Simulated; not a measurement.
## Electronic structure of CH₉HfN₃ (SMILES [CH3][Hf]([NH2])([NH2])[NH2]) in real space

```xyz
14

C    -1.5427    1.2287   -0.0183
Hf    0.1735   -0.2103    0.0503
N     1.5029    0.4910    1.4312
N    -0.5764   -2.0298    0.5921
N     1.0000   -0.2681   -1.8151
H    -2.1341    1.2141    0.9160
H    -1.2056    2.2716   -0.1651
H    -2.2440    1.0018   -0.8426
H     1.8762    1.4393    1.4152
H     1.8751    0.0238    2.2541
H    -0.5010   -2.9210    0.1081
H    -1.1554   -2.1717    1.4187
H     0.4614   -0.4534   -2.6602
H     1.9614   -0.0860   -2.0923
```

Geometry: PBE0-D4/def2-SVP; core potentials replace the inner electrons of Hf.

Theory: isolated molecule in a Gaussian basis; Kohn-Sham density functional theory, functional PBE0.

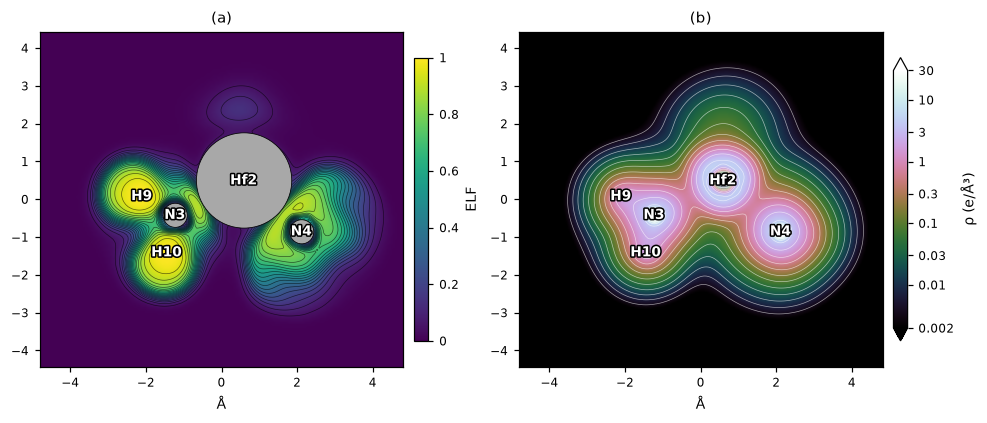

Figure 1. (a) ELF; (b) electron density on the plane of atoms N3, Hf2 and N4. Grey discs cover the atomic cores in the ELF map.

Q: Describe what can be read from this map.

A: Atoms in the plane: Hf, N and H.
Hf–N (2.04 Å): ρ is about 0.78 e/Å³ halfway; the ELF peaks at about 0.90 in the valence shell of N, 0.6 Å from its nucleus, and is about 0.25 at the midpoint.
N–H (1.02 Å): ρ at the midpoint is about 2.7 e/Å³; the ELF climbs to about 1 towards the hydrogen, as it does in any bond to H (a covalent bond by its length).

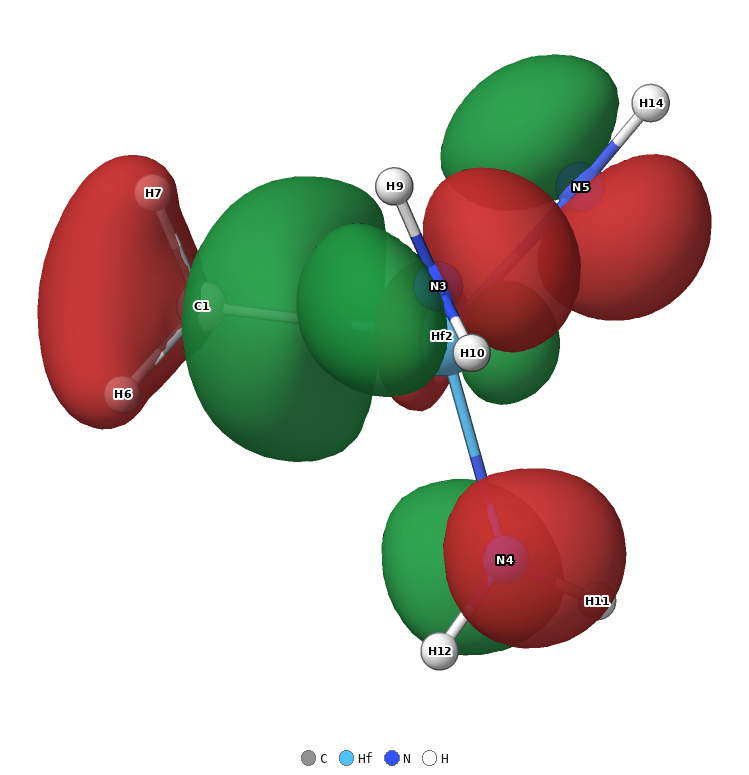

Figure 2. The HOMO at ±0.1 Å⁻³ᐟ² (green and red are the two phases), seen at an oblique angle.

Q: Where does this orbital lie, and at what energy?

A: It lies mainly on C1 (about 25 %), Hf2 (about 15 %), N3 (about 15 %), N4 (about 15 %) and N5 (about 15 %). Its energy is −6.85 eV.

The run behind this (14 atoms in its input) took 7.5 s on 2 threads of Arm Neoverse V2. Command: `dft run input.yaml --threads 2 --pin off --max-ram 6090MiB --events-out events.jsonl --progress --plain --runs-dir runs`. The host was shared, so the time is rough. The program was a development build.
